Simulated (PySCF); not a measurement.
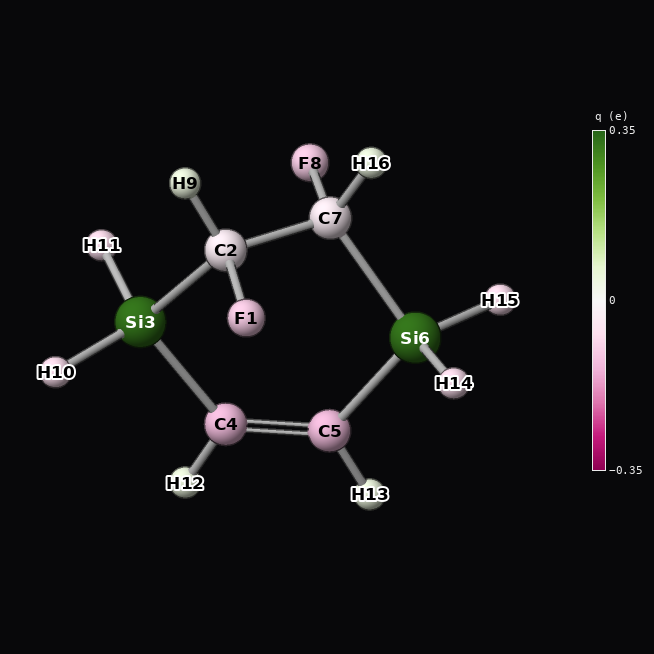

Atoms are coloured by their Hirshfeld charges. The geometry was computed by an optimisation with GFN2-xTB. No frequency run is at hand to confirm it as a minimum. Level of theory: PBE0/pcSseg-1, gas phase (PySCF 2.14.0).

Give the Hirshfeld charges atom by atom.

```tsv
atom	value (e)
F1	−0.10
C2	−0.03
Si3	0.32
C4	−0.13
C5	−0.13
Si6	0.32
C7	−0.03
F8	−0.10
H9	0.04
H10	−0.07
H11	−0.07
H12	0.04
H13	0.04
H14	−0.07
H15	−0.07
H16	0.04
```

The geometry is semi-empirical. Around Si such bond lengths and angles can be off by a tenth of an ångström or more and by several degrees, and values that hang on the shape move with them.

Run time: the PBE0/pcSseg-1 NMR shielding run behind this (16 atoms in its input) needed 55 s on one thread of Arm Neoverse N1, with a peak memory of 0.78 GiB. The host was shared with other jobs, which can slow a run.
